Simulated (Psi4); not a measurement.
**C4H10S (isobutyl mercaptan) at DSD-PBEP86/6-31G(d) (density fitting for correlation, spherical functions)**

Aim: the energy change on altering one bond length of C4H10S (isobutyl mercaptan) at DSD-PBEP86/6-31G* (density fitting for correlation, spherical functions), from 2 runs. Input form: a Python script.

The calculation is run with Psi4 1.11.

1 further run of the same task is left out (set aside as unsound or not needed).

**1. The system as given**

C4H10S has 15 atoms, charge 0, and is taken as a singlet. SMILES: `CC(C)CS`. The coordinates come from a PBE0-D4/def2-TZVP relaxation. This is one conformer, not always the lowest.

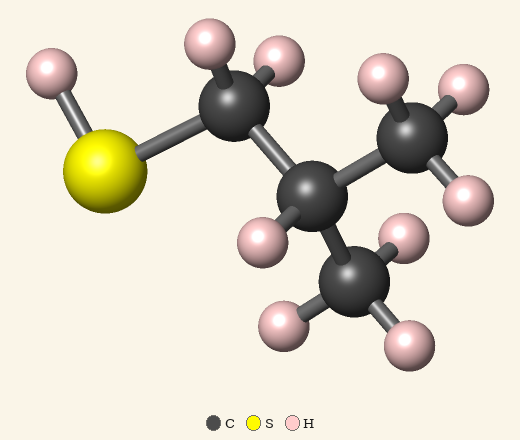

Viewed from a chosen angle; carbon dark grey, sulfur yellow, hydrogen pink.

**2. A single-point energy at DSD-PBEP86/6-31G(d) (density fitting for correlation, spherical functions)**

job.py

```python
import psi4

psi4.set_memory(1600000000)
psi4.set_num_threads(1)
psi4.core.set_output_file('c4h10s.out', False)

molecule = psi4.geometry("""
0 1
C     -1.056000    -0.674500     0.878000
C      0.232300    -0.022700     0.397700
C      1.263900    -1.075300     0.015900
C     -0.002200     0.908500    -0.785200
S     -1.078400     2.294700    -0.308900
H     -1.799000     0.064600     1.183900
H     -1.499300    -1.281100     0.081800
H     -0.862800    -1.330600     1.729900
H      0.643000     0.580300     1.217100
H      2.207500    -0.619700    -0.294600
H      0.900500    -1.693400    -0.811100
H      1.472000    -1.739200     0.858200
H      0.951100     1.311200    -1.132100
H     -0.465300     0.354500    -1.606500
H     -0.981000     2.972600    -1.462400
symmetry c1
no_reorient
no_com
""")

psi4.set_options({
    'basis': '6-31G*',
    'reference': 'rks',
    'puream': True,
    'e_convergence': 1e-09,
    'd_convergence': 1e-08,
    'scf_type': 'pk',
    'dft_radial_points': 99,
    'dft_spherical_points': 590,
    'num_frozen_docc': 9,
})

energy_value = psi4.energy("DSD-PBEP86")
print(f'DSD-PBEP86 energy: {energy_value:.10f} Eh')
```

Started as:

```console
$ python job.py
```

c4h10s.out:

```text
[...]
  Running in c1 symmetry.
[...]
  Nuclear repulsion =  235.629546044364105
[...]
  Multiplicity = 1
[...]
  Nalpha       = 25
  Nbeta        = 25
[...]
    Number of basis functions: 94
[...]
   @RKS iter   1:  -555.39223957727472   -4.69637e-01   5.16759e-03 DIIS/ADIIS
[...]
   @RKS iter  11:  -555.53911955699914   -6.82121e-12   4.68602e-09 DIIS
[...]
    Orbital Energies [Eh]
    ---------------------
    Doubly Occupied:
       1A    -90.847754     2A    -10.885496     3A    -10.867086
       4A    -10.846907     5A    -10.841322     6A     -8.594295
       7A     -6.370254     8A     -6.367897     9A     -6.363919
      10A     -1.017311    11A     -0.923094    12A     -0.854543
      13A     -0.798659    14A     -0.704327    15A     -0.590349
      16A     -0.566630    17A     -0.544078    18A     -0.513135
      19A     -0.491616    20A     -0.478773    21A     -0.445284
      22A     -0.428378    23A     -0.425955    24A     -0.402231
      25A     -0.313813
[...]
  @RKS Final Energy:  -555.53911955699914
   => Energetics <=
    Nuclear Repulsion Energy =            235.6295460443641048
    One-Electron Energy =               -1228.9952988044865378
    Two-Electron Energy =                 452.3944549001124642
    DFT Exchange-Correlation Energy =     -14.5678216969891547
    Empirical Dispersion Energy =           0.0000000000000000
    VV10 Nonlocal Energy =                  0.0000000000000000
    Total Energy =                       -555.5391195569991396
[...]
 Multipole Moments:
 ------------------------------------------------------------------------------------
     Multipole            Electronic (a.u.)      Nuclear  (a.u.)        Total (a.u.)
 ------------------------------------------------------------------------------------
 L = 1.  Multiply by 2.5417464519 to convert [e a0] to [Debye]
 Dipole X            :         26.9946509          -26.5689824            0.4256685
 Dipole Y            :        -57.3456557           56.9759986           -0.3696572
 Dipole Z            :          3.6502837           -4.0436360           -0.3933523
 Magnitude           :                                                    0.6874344
[...]
```

On the terminal:

```text
DSD-PBEP86 energy: -555.8816609101 Eh
```

Run time: 30 s. Hardware: 1 thread of Intel Xeon Platinum 8488C (Sapphire Rapids), shared host; peak memory 0.89 GiB.

**3. The distorted shape**

c4h10s.xyz

```xyz
15
C4H10S
C     -1.117604    -0.764949     0.755092
C      0.170696    -0.113149     0.274792
C      1.202296    -1.165749    -0.107008
C     -0.063804     0.818051    -0.908108
S     -1.140004     2.204251    -0.431808
H     -1.860604    -0.025849     1.060992
H     -1.560904    -1.371549    -0.041108
H     -0.924404    -1.421049     1.606992
H      0.643000     0.580300     1.217100
H      2.145896    -0.710149    -0.417508
H      0.838896    -1.783849    -0.934008
H      1.410396    -1.829649     0.735292
H      0.889496     1.220751    -1.255008
H     -0.526904     0.264051    -1.729408
H     -1.042604     2.882151    -1.585308
```

calc.py

```python
import psi4

psi4.set_memory('1600 MB')
psi4.set_num_threads(1)
psi4.set_output_file('run.log', False)

with open('c4h10s.xyz') as f:
    atoms = ''.join(f.readlines()[2:])
molecule = psi4.geometry('0 1\n' + atoms + 'symmetry c1')

psi4.set_options({
    'basis': '6-31G*',
    'puream': True,
    'e_convergence': 1e-09,
    'd_convergence': 1e-08,
    'scf_type': 'pk',
    'dft_radial_points': 99,
    'dft_spherical_points': 590,
    'num_frozen_docc': 9,
})

e_tot, wfn = psi4.energy("dsd-pbep86", return_wfn=True)
print('E =', round(e_tot, 9))
```

Started as:

```console
$ python calc.py
```

run.log:

```text
[...]
  Running in c1 symmetry.
[...]
  Nuclear repulsion =  234.894019781845373
[...]
  Multiplicity = 1
[...]
  Nalpha       = 25
  Nbeta        = 25
[...]
    Number of basis functions: 94
[...]
   @RKS iter   1:  -555.37676815349448   -5.44143e-01   5.18462e-03 ADIIS/DIIS
[...]
   @RKS iter  11:  -555.52588003148480   -6.48015e-12   4.64512e-09 DIIS
[...]
    Orbital Energies [Eh]
    ---------------------
    Doubly Occupied:
       1A    -90.847981     2A    -10.887204     3A    -10.885599
       4A    -10.848551     5A    -10.843103     6A     -8.594470
       7A     -6.370423     8A     -6.368075     9A     -6.364073
      10A     -1.014775    11A     -0.923032    12A     -0.855930
      13A     -0.799024    14A     -0.688959    15A     -0.586481
      16A     -0.567651    17A     -0.544570    18A     -0.513039
      19A     -0.492570    20A     -0.479625    21A     -0.445947
      22A     -0.429252    23A     -0.412135    24A     -0.399445
      25A     -0.313917
[...]
  @RKS Final Energy:  -555.52588003148480
   => Energetics <=
    Nuclear Repulsion Energy =            234.8940197818453726
    One-Electron Energy =               -1227.5230295109909093
    Two-Electron Energy =                 451.6554877191065316
    DFT Exchange-Correlation Energy =     -14.5523580214457713
    Empirical Dispersion Energy =           0.0000000000000000
    VV10 Nonlocal Energy =                  0.0000000000000000
    Total Energy =                       -555.5258800314848031
[...]
 Multipole Moments:
 ------------------------------------------------------------------------------------
     Multipole            Electronic (a.u.)      Nuclear  (a.u.)        Total (a.u.)
 ------------------------------------------------------------------------------------
 L = 1.  Multiply by 2.5417464519 to convert [e a0] to [Debye]
 Dipole X            :         -3.1462805            3.5452438            0.3989633
 Dipole Y            :          7.1847807           -7.5902506           -0.4054699
 Dipole Z            :         -0.7354455            0.2945409           -0.4409046
 Magnitude           :                                                    0.7197044
[...]
```

Standard output:

```text
E = -555.869951599
```

It took 31 s on 1 thread of Intel Xeon Platinum 8488C (Sapphire Rapids), shared host; peak memory 0.89 GiB.

**4. Outcome**

Level: DSD-PBEP86/6-31G* (density fitting for correlation, spherical functions), 9 core orbitals frozen.

| quantity | value |
| --- | --- |
| first shape: total energy | -555.88166 Eh |
| first shape: HOMO energy (SCF part's orbitals) | -8.54 eV |
| first shape: LUMO energy (SCF part's orbitals) | 3.33 eV |
| first shape: HOMO–LUMO gap (SCF part's orbitals) | 11.86 eV |
| distorted shape: total energy | -555.86995 Eh |
| distorted shape: HOMO energy (SCF part's orbitals) | -8.54 eV |
| distorted shape: LUMO energy (SCF part's orbitals) | 3.30 eV |
| distorted shape: HOMO–LUMO gap (SCF part's orbitals) | 11.84 eV |
| energy change with the C2–H9 bond stretched from 1.097 to 1.262 Å | 0.319 eV |

What this shows: With the C2–H9 bond stretched from 1.097 to 1.262 Å the energy rises by 0.32 eV (7.3 kcal/mol). The first shape isn't relaxed at this level, so the change isn't measured from a minimum.
